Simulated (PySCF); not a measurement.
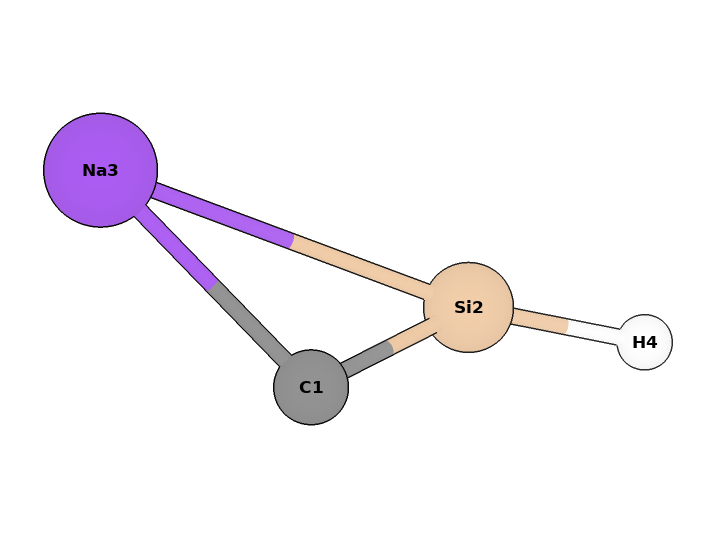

Atoms carry their numbers in the input. The geometry was computed by an optimisation with PBE0-D4/def2-TZVP. No frequency run is at hand to confirm it as a minimum.

Give these bond angles: Si2–C1–Na3, C1–Si2–Na3, C1–Si2–H4, Na3–Si2–H4, C1–Na3–Si2.

```tsv
angle	degrees
Si2–C1–Na3	106.0
C1–Si2–Na3	43.2
C1–Si2–H4	146.5
Na3–Si2–H4	170.2
C1–Na3–Si2	30.8
```

Run time: the PBE0-D4/def2-TZVP run behind this (4 atoms in its input) needed 35 s (wall time) on 2 threads of Arm Neoverse V1. The host was shared with other jobs, which can slow a run.
